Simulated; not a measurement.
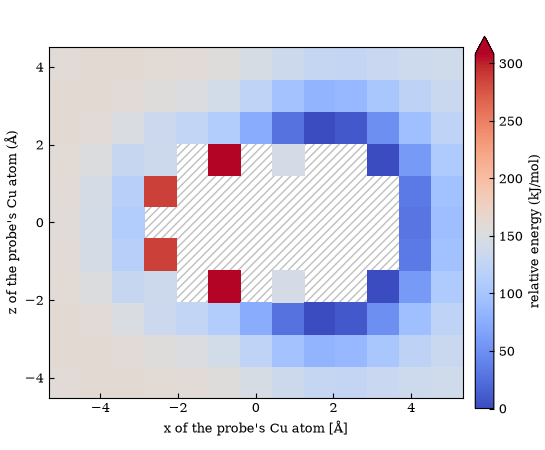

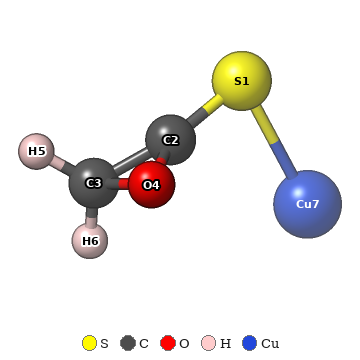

Energy landscape of C₂H₂OS (SMILES S=C1CO1) with the probe Cu+. The probe is moved over the plane through the molecule's long axis and the normal of its main plane. The first coordinate is: x of the probe's Cu atom; the second: z of the probe's Cu atom. Nothing is relaxed (molecule and probe rigid). Grid: 13 × 11 points; 59 points were computed and 54 follow by symmetry. At 30 points there is no value (left out of the scan, as a rule where atoms come close). All energies are given in kJ/mol relative to the lowest grid point. Energies and slopes of some neighbouring points disagree (a jump in structure or state, or too coarse a mesh). Theory: RKS PBE0-D4/def2-SVP.

Drawn: one coloured cell a grid point, one colour for all values above the top of the scale, hatched blanks where no value was computed. The second picture is the structure at the lowest point.

Describe this landscape.

The lowest grid point is at x of the probe's Cu atom = 1.64 Å, z of the probe's Cu atom = −2.46 Å [nearest 1 S at 2.46 Å]. The highest grid point, x of the probe's Cu atom = −0.82 Å, z of the probe's Cu atom = −1.64 Å [nearest 1 H at 1.46 Å], lies 308 kJ/mol above the lowest.

The values on the grid:

```csv
"z of the probe's Cu atom ↓, x of the probe's Cu atom →",−4.92,−4.10,−3.28,−2.46,−1.64,−0.82,0.00,0.82,1.64,2.46,3.28,4.10,4.92
4.10,160,161,162,161,160,156,147,136,128,127,132,136,139
3.28,162,162,160,156,151,142,122,97,82,85,103,121,133
2.46,162,159,149,134,125,110,74,27,0,9,49,94,122
1.64,161,152,130,136,–,308,–,143,–,–,0,58,108
0.82,159,145,114,287,–,–,–,–,–,–,–,33,96
0.00,159,143,111,–,–,–,–,–,–,–,–,29,92
−0.82,159,145,114,287,–,–,–,–,–,–,–,33,96
−1.64,161,152,130,136,–,308,–,143,–,–,0,58,108
−2.46,162,159,149,134,125,110,74,27,0,9,49,94,122
−3.28,162,162,160,156,151,142,122,97,82,85,103,121,133
−4.10,160,161,162,161,160,156,147,136,128,127,132,136,139
```

Each point was launched as `dft run input.yaml --threads 1 --pin off --max-ram 2560MiB --backend cpu --events-out ev --progress --plain --runs-dir out`. The whole map (59 points run) took 4.2 min on 1 thread of Intel(R) Xeon(R) 6975P-C (Granite Rapids), on a shared host.
